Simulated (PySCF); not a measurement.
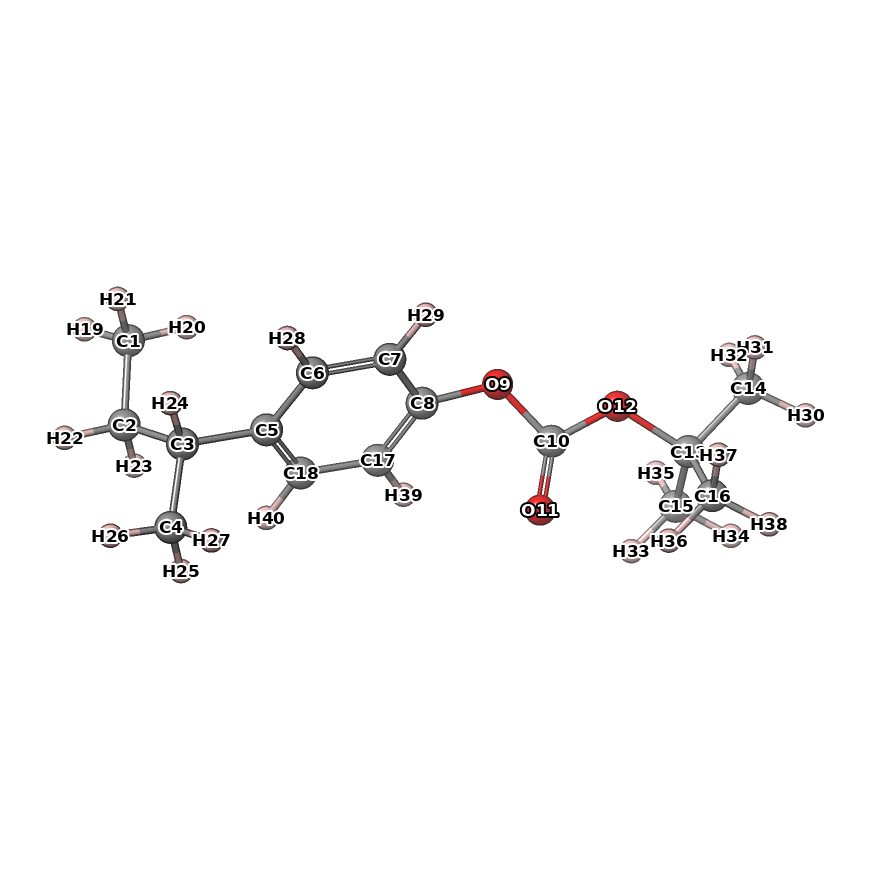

Atoms fade into the background with distance from the viewer. Computed geometry: PBE0-D3(BJ)/def2-SVP optimisation. No frequency run is at hand to confirm it as a minimum.

Which atoms or bonds are stereogenic?

Centres: C3.

Assign CIP descriptors.

C3: R (priorities C5 > C2 > C4 > H24).

Cost: the PBE0/pcSseg-2 NMR shielding run behind this (40 atoms in its input) took 2.4 min (wall time) on 4 threads of Intel Xeon Platinum 8259CL, with a peak memory of 3.6 GiB. The host was shared, so the time is rough.
